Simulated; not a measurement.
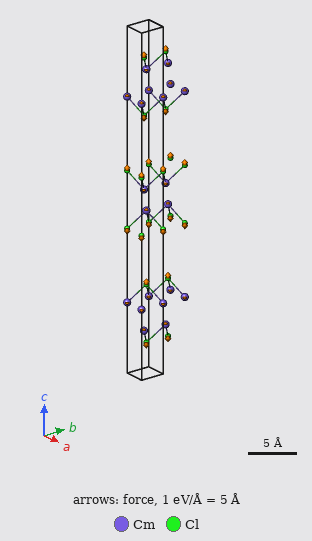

Starting geometry of solid CmCl (built on the LaCl-type type) with the computed forces as orange arrows. Style: ball-and-stick. Shown: the conventional cell (3 times the calculation's cell), repeated 1 × 2 × 1 with one cell outlined, slightly off an axis. Lengths and directions refer to the drawn axes.

Case: volume × 0.980.

Method: DFT PBE, scalar-relativistic, plane waves, PAW. Set-up: plane-wave cutoff 420 eV; k-point mesh 10 × 10 × 10; occupations gaussian; smearing width 0.05 eV; collinear spin; cell relaxed at fixed volume; force threshold 0.01 eV/Å; at most 40 steps.

Is this structure relaxed? If not, where do the atoms go?

Answer. It isn't relaxed: the largest force vector, on Cl atoms, is 0.14 eV/Å. The final displacements follow the starting forces only in part (cosine between the two patterns 0.67). Over 2 accepted moves (4 points after the start) the energy falls by 1.6 meV per atom. Largest force component: 0.14 eV/Å at the start, 0.0069 eV/Å at the end. The pressure goes from 0.63 to 0.02 GPa. The line search rejected the trial step at point 1 of the run. At 1 point the geometry stayed and the basis and grid were re-selected for the new cell (energy shift of less than 0.05 meV per atom at most each time). The largest moves relative to the cell, 0.061 Å, are those of Cl atoms. Largest moves by element: Cl 0.061 Å, Cm 0.027 Å. The drawn cell changes at constant volume: a = b 3.834 → 3.853 Å (+0.5 %), c 37.616 → 37.245 Å (−1.0 %). Some distances before and after: Cl–Cm 2.827 → 2.846 Å. The space group stays R-3m (No. 166). The run may lie on a higher electronic state than the lowest, so the end point isn't shown to be the ground-state structure.

Time and hardware: the PBE fixed-volume relaxation behind this (4 atoms in its input) took 3.8 min (wall time) on 2 threads of Arm Neoverse V2. Command: `dft run input.yaml --threads 2 --pin off --max-ram 3072MiB --backend cpu --events-out ev --progress --plain --runs-dir out`. The host was shared, and the program was a development build.
